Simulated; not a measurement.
# HfCl (sextet): trial inputs and their diagnosis at distance Hf1–Cl2 = 8.513 Å

1 input is run for HfCl (sextet) as typed; the log has to tell whether the result can be used and what must change.

Method: the settings change from run to run; program: unnamed code, Gaussian basis.

45 further runs of the same task are left out: 22 for a known fault of the program, 2 for a mislabelled method, 17 that didn't finish, 4 set aside as unsound or not needed.

### Step 1. The geometry

The geometry derives from a PBE0/def2-TZVP stationary point (not a proven minimum). One bond is set to the value named and the two fragments are kept rigid. No spin-orbit coupling is included. Elements past krypton take def2 core potentials.

2 atoms, charge 0, spin multiplicity 6.

Atoms are counted from 1 here; the program's logs count them from 0.

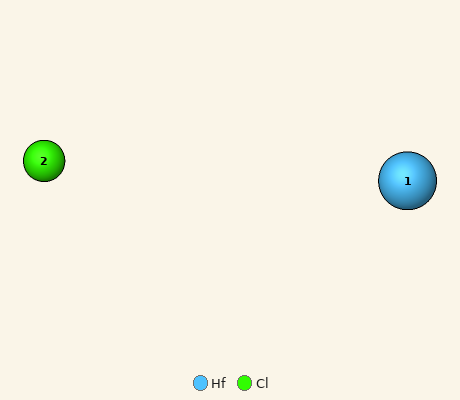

The structure; hafnium blue, chlorine green; atoms are numbered from 1 in the order of the file.

### Step 2. Input 1

Input file in.yaml:

```yaml
crystal:
  periodic: [false, false, false]
  atoms:
    - {symbol: Hf, position_ang: [0.000000, 0.000000, 0.000000]}
    - {symbol: Cl, position_ang: [0.000000, 0.000000, 8.513000]}
basis:
  gaussian: {orbitals: def2-SVP, fitting: {mean_field: def2-universal-jkfit}}
magnetization: {spin_polarized: false, initial_magnetization: 5}
correlation: {active_space: {window: {electrons: 7, orbitals: 7}, places: [1, 2]}}
```

Launch:

```console
dft run in.yaml --threads 1 --pin off --events-out ev --progress --plain --max-ram 2393MiB
```

The program printed:

```text
Error: invalid value for `correlation.active_space`: name one of window, places and ras
```

Run time: 0.03 s. Hardware: 1 thread of Arm Neoverse V1, shared host.

Diagnosis: The run was refused. The active space is defined twice. Fix: keep one definition.

### Step 3. How the runs ended

```csv
input,level,ended,cause,time
1,"CASSCF(7,7)/def2-SVP",refused,the active space is defined twice,0.03 s
```

1 refused.
